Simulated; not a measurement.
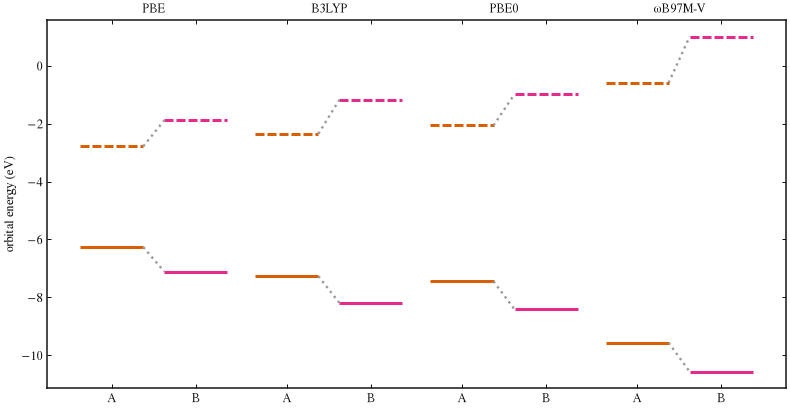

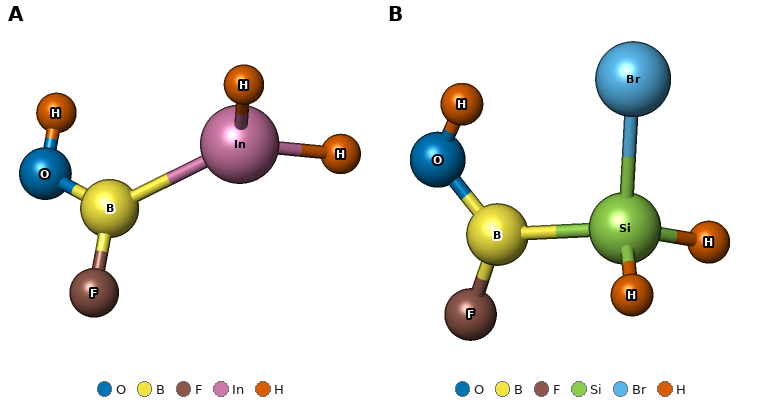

One change: A, InBH₃OF (SMILES O[B](F)[InH2]), becomes B, BSiH₃OBrF (SMILES OB(F)[SiH2]Br). InH₂ on B is replaced by SiH₂Br (bound through Si). HOMO (solid) and LUMO (dashed) computed in def2-TZVPP at PBE0-D4/def2-TZVP geometries, both minima by their frequencies, gas phase. Empty levels above zero depend strongly on the basis.

What does the change do to HOMO and LUMO?

PBE: the HOMO falls by 0.85 eV, the LUMO rises by 0.90 eV, and the separation goes from 3.49 to 5.23 eV. B3LYP: the HOMO falls by 0.93 eV, the LUMO rises by 1.18 eV, and the separation goes from 4.92 to 7.02 eV. PBE0: the HOMO falls by 0.97 eV, the LUMO rises by 1.08 eV, and the separation goes from 5.38 to 7.44 eV. ωB97M-V: the HOMO falls by 1.00 eV, the LUMO rises by 1.59 eV, and the separation goes from 8.98 to 11.57 eV.

Do the functionals agree on the effect?

They agree on the direction for both levels; the HOMO shift lies between −1.00 and −0.85 eV and the LUMO shift between 0.90 and 1.59 eV, while the separations themselves differ by up to 6.3 eV between functionals.

Known limits of this run: core potentials past krypton; spin-orbit coupling is left out, and with In it can shift these values; one conformer of each flexible molecule.
